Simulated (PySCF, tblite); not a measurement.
# C₅H₁₁GeP: geometry, infrared bands and NMR shifts

Wanted: the infrared bands and NMR shifts of C₅H₁₁GeP (`C#[C][Ge@]([CH3])([PH2])[CH2]C`), by calculation.

Computed with tblite 0.8.0 and PySCF 2.14.0, with density-fitted response routines of our own, on a single molecule in the gas phase. Atoms are numbered from 0 throughout.

## (1) Starting geometry

18 atoms, charge 0, multiplicity 1; geometry from: force field or distance geometry start.

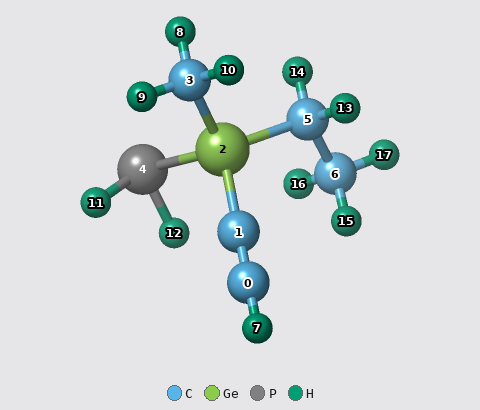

As it starts; carbon blue, germanium green, phosphorus grey, hydrogen teal, atoms numbered; sticks join atoms by distance.

## (2) Geometry optimisation with GFN2-xTB

What the job is given:

```
{"job": {"kind": "relax", "xc": "GFN2-xTB", "basis": "xTB"}, "charge": 0, "multiplicity": 1}
C     -0.264000     2.957000     0.319800
C      0.048500     1.813500     0.166200
Ge     0.573000    -0.003600    -0.049200
C      2.115400    -0.365200     1.047100
P      1.097400    -0.370900    -2.235300
C     -0.905400    -1.173100     0.479200
C     -2.144300    -0.893500    -0.353300
H     -0.552800     3.975400     0.451900
H      2.422900    -1.435000     0.924000
H      2.947900     0.290300     0.759100
H      1.859100    -0.192200     2.118200
H      1.958900     0.792400    -2.322900
H     -0.077400     0.330200    -2.734900
H     -1.119800    -1.002000     1.553100
H     -0.588500    -2.219400     0.345900
H     -2.472700     0.158200    -0.205400
H     -1.938600    -1.083600    -1.420700
H     -2.968200    -1.572200    -0.020800
```

The run is started by

```
OMP_NUM_THREADS=1 python probes_run.py task.json out
```

One launch serves the whole session: the jobs run in the order shown.

The log of the run:

```text
step      E/eV     max force
  0    -562.17977    1.436
  1    -562.28226    2.303
  2    -562.30239    2.442
  3    -562.36620    0.364
  4    -562.37695    0.313
  5    -562.39906    0.331
  6    -562.40472    0.290
  7    -562.40896    0.122
  8    -562.41082    0.139
  9    -562.41384    0.165
 10    -562.41640    0.133
 11    -562.41846    0.085
 12    -562.41966    0.072
 13    -562.42047    0.053
 14    -562.42104    0.060
 15    -562.42146    0.051
 16    -562.42182    0.043
 17    -562.42220    0.044
 18    -562.42256    0.060
 19    -562.42283    0.052
 20    -562.42301    0.028
 21    -562.42316    0.037
 22    -562.42330    0.036
 23    -562.42344    0.047
 24    -562.42356    0.036
 25    -562.42365    0.020
 26    -562.42371    0.017
 27    -562.42375    0.022
 28    -562.42379    0.024
 29    -562.42384    0.018
 30    -562.42389    0.015
 31    -562.42392    0.012
 32    -562.42394    0.014
 33    -562.42397    0.015
 34    -562.42401    0.018
 35    -562.42405    0.015
 36    -562.42408    0.015
 37    -562.42410    0.016
 38    -562.42414    0.020
 39    -562.42419    0.022
 40    -562.42424    0.015
 41    -562.42427    0.015
 42    -562.42430    0.013
 43    -562.42433    0.020
 44    -562.42438    0.023
 45    -562.42443    0.018
 46    -562.42447    0.015
 47    -562.42451    0.013
 48    -562.42454    0.017
 49    -562.42457    0.016
 50    -562.42459    0.009
```

Relaxation path: (not every step is listed)

```csv
step,energy from step 0 (eV),largest force (eV/Å)
0,0.0000,1.4355
1,-0.1025,2.3034
2,-0.1226,2.4415
3,-0.1864,0.3638
4,-0.1972,0.3126
5,-0.2193,0.3306
6,-0.2250,0.2897
7,-0.2292,0.1219
8,-0.2310,0.1392
11,-0.2387,0.0848
14,-0.2413,0.0605
17,-0.2424,0.0440
20,-0.2432,0.0282
23,-0.2437,0.0474
26,-0.2439,0.0170
29,-0.2441,0.0179
32,-0.2442,0.0141
35,-0.2443,0.0154
38,-0.2444,0.0199
41,-0.2445,0.0146
44,-0.2446,0.0233
45,-0.2447,0.0183
46,-0.2447,0.0149
47,-0.2447,0.0132
48,-0.2448,0.0175
49,-0.2448,0.0164
50,-0.2448,0.0094
```

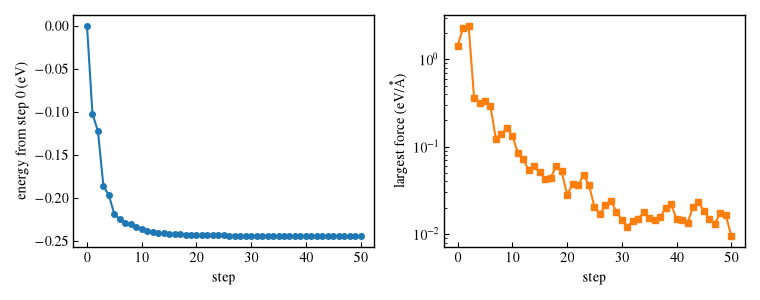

Energy and force, step by step.

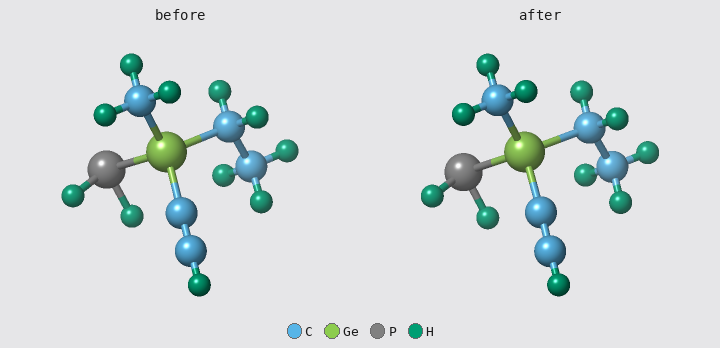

The geometry before (left) and after (right).

Distances of close pairs at the start and the end, largest changes first:

```csv
bond,before (Å),after (Å),change (Å)
P4–H12,1.456,1.387,-0.069
Ge2–C3,1.927,1.991,+0.064
P4–H11,1.450,1.388,-0.062
Ge2–P4,2.278,2.335,+0.057
Ge2–C5,1.958,2.004,+0.046
C3–H8,1.120,1.086,-0.034
C3–H10,1.115,1.086,-0.029
C6–H17,1.118,1.089,-0.029
```

The next job starts from the end point, and lists it.

## (3) Vibrational analysis with GFN2-xTB

What the job is given:

```
{"job": {"kind": "ir", "xc": "GFN2-xTB", "basis": "xTB"}, "charge": 0, "multiplicity": 1}
C     -0.268610     2.954807     0.329583
C      0.064499     1.805261     0.208776
Ge     0.590548    -0.022935    -0.073258
C      2.180856    -0.359713     1.075605
P      1.099836    -0.350312    -2.328786
C     -0.953410    -1.173723     0.480214
C     -2.201953    -0.919269    -0.350154
H     -0.557710     3.959641     0.458009
H      2.519219    -1.385273     0.957813
H      2.998351     0.303019     0.805993
H      1.937980    -0.193807     2.120750
H      1.933069     0.759191    -2.354579
H      0.009515     0.398492    -2.746908
H     -1.163353    -0.990501     1.534473
H     -0.652353    -2.218325     0.388434
H     -2.513434     0.120305    -0.257300
H     -2.007704    -1.125162    -1.402567
H     -3.024105    -1.555379    -0.024374
```

The log of the run:

```text
mode    cm-1     km/mol
  1      30.7      0.45
  2      72.5      3.29
  3      79.7      2.82
  4      89.2      1.28
  5      96.7      4.68
  6     109.4      1.17
  7     124.1      1.61
  8     126.4      2.13
  9     230.3      6.32
 10     249.4      0.35
 11     271.1     29.21
 12     290.8     25.15
 13     341.1     21.31
 14     470.8     34.79
 15     533.7     44.18
 16     562.9     48.30
 17     665.1     16.89
 18     666.4      9.40
 19     674.1     26.20
 20     687.1     19.56
 21     716.0     34.52
 22     769.8     79.23
 23     773.9    108.95
 24     960.0     15.78
 25    1003.5      6.23
 26    1069.8      5.75
 27    1133.4      8.56
 28    1232.9      4.22
 29    1248.6      9.45
 30    1315.2      0.90
 31    1412.8      0.94
 32    1458.0      0.48
 33    1460.7      0.12
 34    1462.5      0.37
 35    1501.1      1.32
 36    1504.2      3.15
 37    2176.9      9.12
 38    2265.2    105.97
 39    2332.1    143.71
 40    2959.0     38.91
 41    2972.1     26.69
 42    3000.6     61.46
 43    3006.3     52.31
 44    3013.9     19.74
 45    3021.2     19.79
 46    3021.6     29.49
 47    3027.5     27.53
 48    3337.7      0.75
```

Which atoms move in the most intense modes:

```csv
cm⁻¹,km/mol,atoms
534,44.2,"C5 51 %, Ge2 19 %"
563,48.3,"C3 59 %, Ge2 20 %"
770,79.2,"H9 43 %, H8 28 %, C3 17 %"
774,109.0,"H10 43 %, H8 21 %, C3 16 %"
2265,106.0,"H11 52 %, H12 45 %"
2332,143.7,"H12 52 %, H11 45 %"
3001,61.5,"H16 71 %, H17 19 %"
3006,52.3,"H17 55 %, H15 22 %, H16 14 %"
```

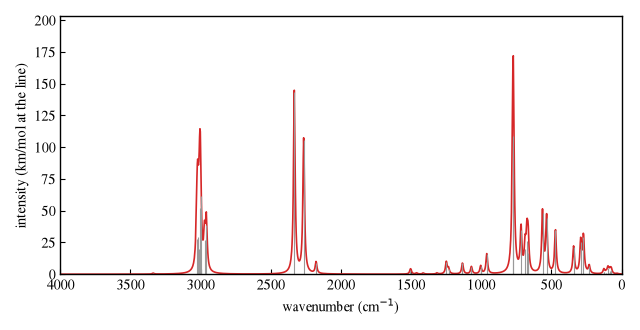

The infrared spectrum from these modes, unscaled. Lines are broadened to a width of 14 cm⁻¹ (Lorentzian).

## (4) Shielding tensors: PBE0/pcSseg-1

The job, as its differences from that of step 3:

```diff
@@ -1,2 +1,2 @@
-{"job": {"kind": "ir", "xc": "GFN2-xTB", "basis": "xTB"}, "charge": 0, "multiplicity": 1}
+{"job": {"kind": "nmr", "xc": "PBE0", "basis": "pcSseg-1"}, "charge": 0, "multiplicity": 1}
 C     -0.268610     2.954807     0.329583
```

Method: GIAO PBE0/pcSseg-1 NMR shielding, non-relativistic, gas phase.

The log of the run:

```text
coarse grid: 66920 points
cycle   1  E = -2614.4536307371  dE = -2.681e-01  |g| = 9.989e-01  |ddm| = 3.973e+00
cycle   2  E = -2614.4142889305  dE =  3.934e-02  |g| = 1.069e+00  |ddm| = 1.384e+00
cycle   3  E = -2614.5647068270  dE = -1.504e-01  |g| = 8.877e-02  |ddm| = 8.154e-01
cycle   4  E = -2614.5657538274  dE = -1.047e-03  |g| = 3.480e-02  |ddm| = 1.043e-01
cycle   5  E = -2614.5660160629  dE = -2.622e-04  |g| = 1.456e-02  |ddm| = 3.543e-02
cycle   6  E = -2614.5660681273  dE = -5.206e-05  |g| = 3.757e-03  |ddm| = 1.432e-02
cycle   7  E = -2614.5660715123  dE = -3.385e-06  |g| = 9.723e-04  |ddm| = 3.800e-03
final grid: 140096 points
cycle   8  E = -2614.5660400883  dE =  1.289e-07  |g| = 1.257e-03  |ddm| = 2.728e-03
cycle   9  E = -2614.5660396862  dE =  4.021e-07  |g| = 1.767e-03  |ddm| = 2.744e-03
cycle  10  E = -2614.5660404907  dE = -8.044e-07  |g| = 2.631e-04  |ddm| = 1.583e-03
cycle  11  E = -2614.5660405085  dE = -1.784e-08  |g| = 3.586e-05  |ddm| = 2.138e-04
cycle  12  E = -2614.5660405088  dE = -3.083e-10  |g| = 4.604e-06  |ddm| = 3.793e-05
converged SCF energy = -2614.5660405088

GIAO shielding tensors (ppm)
atom      isotropic    diamagn.    paramagn.     s11        s22        s33       span
  0 C       83.822     261.961    -178.139      0.328      7.191    243.946    243.618
  1 C       92.630     271.304    -178.673    -13.046     -3.770    294.707    307.753
  2 Ge    1368.727    2756.884   -1388.157   1308.359   1385.508   1412.314    103.955
  3 C      183.816     249.577     -65.761    176.888    179.790    194.770     17.882
  4 P      600.506     966.605    -366.098    562.364    608.976    630.180     67.816
  5 C      168.959     250.308     -81.348    161.569    166.353    178.956     17.387
  6 C      175.425     246.808     -71.383    167.630    171.559    187.085     19.456
  7 H       29.755      34.506      -4.751     24.309     24.522     40.434     16.125
  8 H       31.385      29.574       1.811     26.223     28.423     39.508     13.285
  9 H       31.152      29.009       2.143     25.982     28.443     39.032     13.050
 10 H       31.100      29.842       1.258     25.908     28.184     39.208     13.299
 11 H       30.455      29.349       1.106     25.006     27.803     38.555     13.549
 12 H       30.196      29.766       0.430     24.636     28.297     37.657     13.021
 13 H       30.551      31.755      -1.204     25.242     29.232     37.179     11.937
 14 H       30.740      31.490      -0.751     25.588     29.334     37.297     11.708
 15 H       30.322      30.743      -0.421     24.969     30.156     35.842     10.873
 16 H       30.809      30.359       0.451     25.057     31.176     36.195     11.138
 17 H       30.272      27.870       2.402     24.833     27.003     38.980     14.148
```

It took 57 s on 1 thread of Arm Neoverse V1, shared host; peak memory 0.87 GiB.

The references, computed at this level on geometries of the same kind, shield at (ppm): ¹H TMS 31.72, ¹³C TMS 186.9, ³¹P H3PO4 318.4, ⁷³Ge GeMe4 1331. Their shielding less the atom's gives the shift. The references are single molecules in the gas phase, so shifts against H2O, NH3, PH3, H3PO4 or CFCl3 are not on the usual liquid scales and can be off by tens of ppm. Atoms listed in one row are averaged.

```csv
atoms,environment,σ (ppm),δ (ppm)
C0,terminal alkyne carbon,83.8,103.1
C1,alkyne carbon,92.6,94.3
C5,sp3 CH2 bonded to Ge,169.0,18.0
C6,methyl carbon,175.4,11.5
C3,methyl carbon bonded to Ge,183.8,3.1
H7,hydrogen on a terminal alkyne carbon,29.75,1.96
"H11, H12",hydrogen on a phosphorus bonded to Ge,30.33,1.39
"H15, H16, H17",hydrogen on a methyl carbon,30.47,1.25
H13,hydrogen on an sp3 CH2 bonded to Ge,30.55,1.17
H14,hydrogen on an sp3 CH2 bonded to Ge,30.74,0.98
"H8, H9, H10",hydrogen on a methyl carbon bonded to Ge,31.21,0.50
Ge2,"germanium bonded to 3 C, P",1369,-38
P4,"phosphorus bonded to Ge, 2 H",600.5,-282.1
```

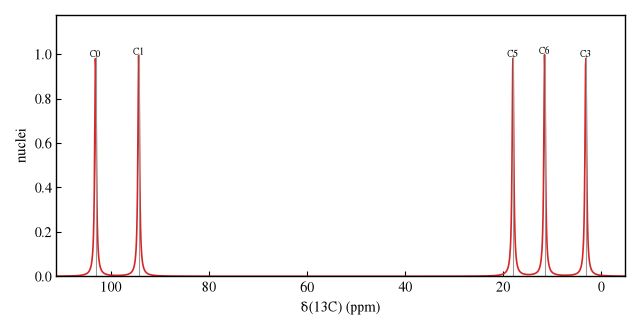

¹³C lines at the computed shifts, without couplings. Lines are broadened to a width of 0.40 ppm (Lorentzian).

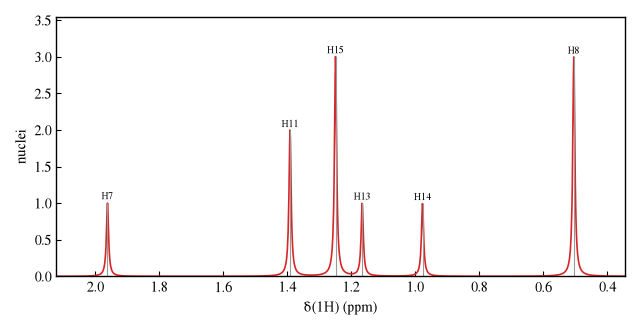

¹H lines at the computed shifts, without couplings. Lines are broadened to a width of 0.01 ppm (Lorentzian).

Charges from the same density, by scheme (e):

```csv
atoms,Mulliken,IAO,Hirshfeld,ESP fit
C0,-0.36,-0.21,-0.11,-0.31
C1,-0.12,-0.30,-0.16,-0.28
Ge2,0.55,0.78,0.38,0.58
C3,-0.51,-0.67,-0.20,-0.58
P4,-0.04,-0.10,-0.02,-0.37
C5,-0.49,-0.48,-0.14,0.06
C6,-0.27,-0.41,-0.12,-0.32
```

ESP fit charges:

C0 -0.31; C1 -0.28; Ge2 0.58; C3 -0.58; P4 -0.37; C5 0.06; C6 -0.32; H7 0.29; H8 0.13; H9 0.17; H10 0.14; H11 0.13; H12 0.11; H13 0.01; H14 -0.02; H15 0.08; H16 0.09; H17 0.08

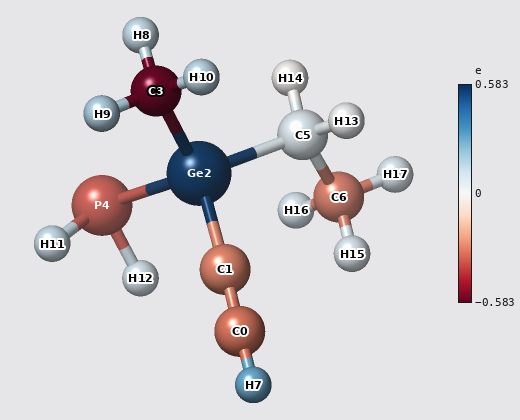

ESP fit charges, as colours on the atoms.

Mayer bond orders: C0–C1 2.71, C1–Ge2 0.72, Ge2–C3 1.05, Ge2–P4 1.05, Ge2–C5 0.98, C5–C6 1.04.

The fields below are evaluated on a grid from the run's orbitals.

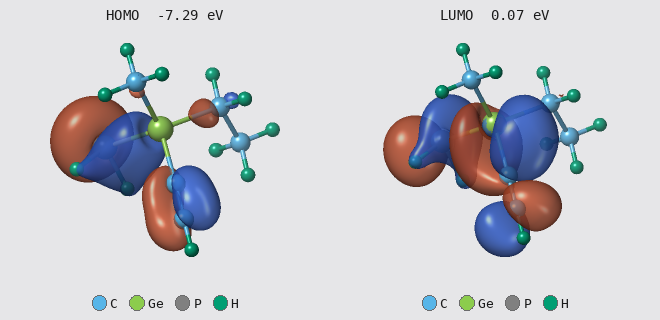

Frontier orbitals at PBE0/pcSseg-1; each surface holds 70 % of the orbital's density, blue and red mark the sign.

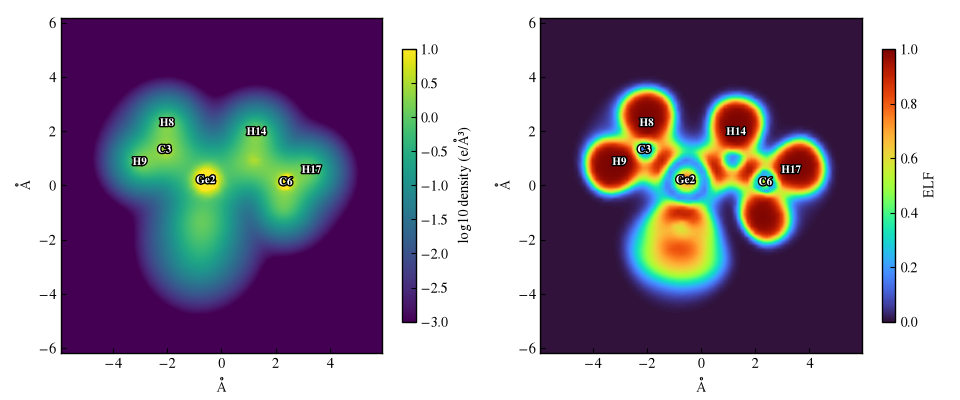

Density (left) and ELF (right) in a plane through or near 7 of the atoms.

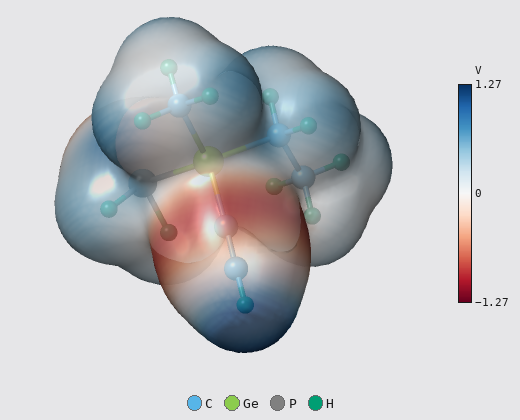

Electrostatic potential on the surface of density 0.002 e/bohr³; red is low, blue high. It runs from -0.86 V near P4 to 1.27 V near H7.

## (5) Outcome

| quantity | value |
| --- | --- |
| strongest single infrared mode (GFN2-xTB) | 2332 cm⁻¹, 144 km/mol |
| zero-point energy (GFN2-xTB) | 85.1 kcal/mol |
| ¹³C shifts against TMS (PBE0/pcSseg-1) | 103.1, 94.3, 18.0, 11.5, 3.1 ppm |
| ¹H shifts against TMS (PBE0/pcSseg-1, means over atoms taken as alike) | 1.96, 1.39, 1.25, 1.17, 0.98, 0.50 ppm |
| ⁷³Ge shifts against GeMe4 (PBE0/pcSseg-1) | -38 ppm |
| ³¹P shifts against H3PO4 (PBE0/pcSseg-1) | -282.1 ppm |
| surface potential, least and greatest | -0.86 V and 1.27 V |

**Reading.** Relaxing lowered the energy by 0.245 eV in 50 steps; the close pair that moved most is P4–H12, from 1.456 to 1.387 Å. All 48 modes are real, so the xTB geometry is a minimum. The strongest single mode, at 2332 cm⁻¹, moves mainly H12 and H11. GFN2-xTB is a fitted tight-binding method: band positions and strengths are rough. Its intensities can rank the bands wrongly. At PBE0/pcSseg-1: The largest span, 308 ppm, is at C1, where the paramagnetic term is -179 ppm. Spin-orbit coupling is left out, which matters for shieldings and couplings at and beside the heavy atoms.
